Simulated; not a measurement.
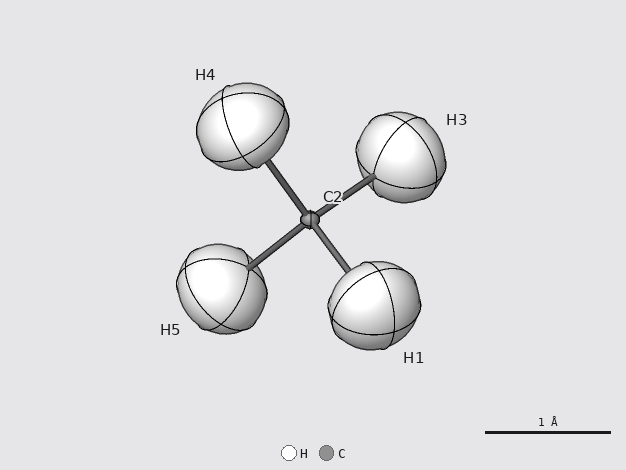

Displacement ellipsoids at the 50 % level, enlarged 3 times, from the internal vibrations of the free molecule (harmonic, no overall translation or rotation; no half-axis is drawn under 0.075 Å). Vibrations computed with RKS PBE0-D4/def2-TZVP. Temperature: 400 K.

Question: Which atom moves most?

Answer: H1, H3, H4, H5, with U_eq = 0.0062 Å².

Give the displacement parameters, one line for each set of equivalent atoms.

```json
{"atom": "H1, H3, H4, H5", "U_eq (Å²)": "0.0062", "rms amplitudes (Å)": "0.071, 0.082, 0.082"}
{"atom": "C2", "U_eq (Å²)": "0.00021", "rms amplitudes (Å)": "0.015, 0.015, 0.015"}
```

The PBE0-D4/def2-TZVP vibrational analysis behind this (5 atoms in its input) needed 4.1 s of wall time on 2 threads (processor not recorded). The program was a development build.
